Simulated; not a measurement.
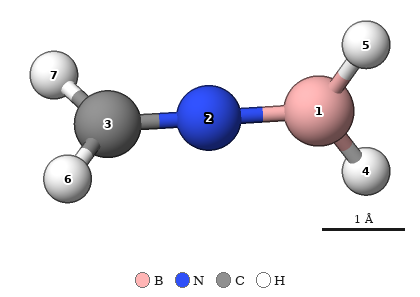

**Figure 1.** The input geometry (ball-and-stick view, seen at a tilt; atoms are numbered from 1 in the order of the input). Bond lengths as drawn: B–H 1.21 Å, B–N 1.36 Å, C–H 1.10 Å and C–N 1.25 Å.

**CH₄BN: single-point calculation**

CH₄BN, computed with B3LYP/def2-TZVP, RKS.

The geometry was optimised with PBE0/def2-SVP.

The program's output:
```
Functional definition: B3LYP
  name "B3LYP"
  parameter a0 = 0.2
  parameter ax = 0.72
  parameter ac = 0.81
  exchange = (1 - a0 - ax)*slater_x + ax*b88_x + a0*exact_x
  correlation = (1 - ac)*vwn_rpa_c + ac*lyp_c
680 factors; their error is unknown
mean field evaluation 1: about -3263.8723 eV, gradient 5.2e1 eV
mean field evaluation 2: about -3253.1511 eV, gradient 8.3e1 eV
mean field evaluation 4: about -3269.6774 eV, gradient 4.3e0 eV
mean field evaluation 8: about -3269.7197 eV, gradient 3.1e-1 eV
mean field -3269.71987420 eV, -120.1599890812 hartree, gradient 1.9e-5 eV, S^2 0.000000; 0 other end points of the search recorded, 0 dependent functions left out
reference -3269.72011464 eV, -120.1599979173 hartree; 11, 11 occupied and 106, 106 virtual orbitals, 680 factors
Total energy: -3269.72011464 eV, -120.1599979173 hartree
```

This output came from the following input.

Input:
```yaml
crystal:
  periodic: [false, false, false]
  atoms:
    - {symbol: B, position_ang: [-0.360907, 1.078053, -1.038298]}
    - {symbol: "N", position_ang: [0.042985, 0.064064, -0.233760]}
    - {symbol: C, position_ang: [0.411008, -0.868031, 0.505800]}
    - {symbol: H, position_ang: [-0.555478, 0.849545, -2.210266]}
    - {symbol: H, position_ang: [-0.513281, 2.177704, -0.557566]}
    - {symbol: H, position_ang: [1.479817, -1.096576, 0.662303]}
    - {symbol: H, position_ang: [-0.315546, -1.507059, 1.037588]}
basis:
  gaussian:
    orbitals: def2-TZVP
hamiltonian:
  xc: {name: B3LYP}
```

Command:
```bash
dft run run.yaml --threads 1 --pin off --max-ram 3480MiB --events-out events.jsonl --progress --plain --runs-dir runs
```

Results in brief:

| quantity | value |
| --- | --- |
| outcome | converged |
| total energy | −120.159998 hartree |
| basis functions | 117 |
| SCF solution under orbital rotations | stable |
| hardware | 1 thread of Arm Neoverse V2, 24 GiB of memory available, shared host |
| wall time | 2.1 s |
| peak memory | 0.15 GiB |
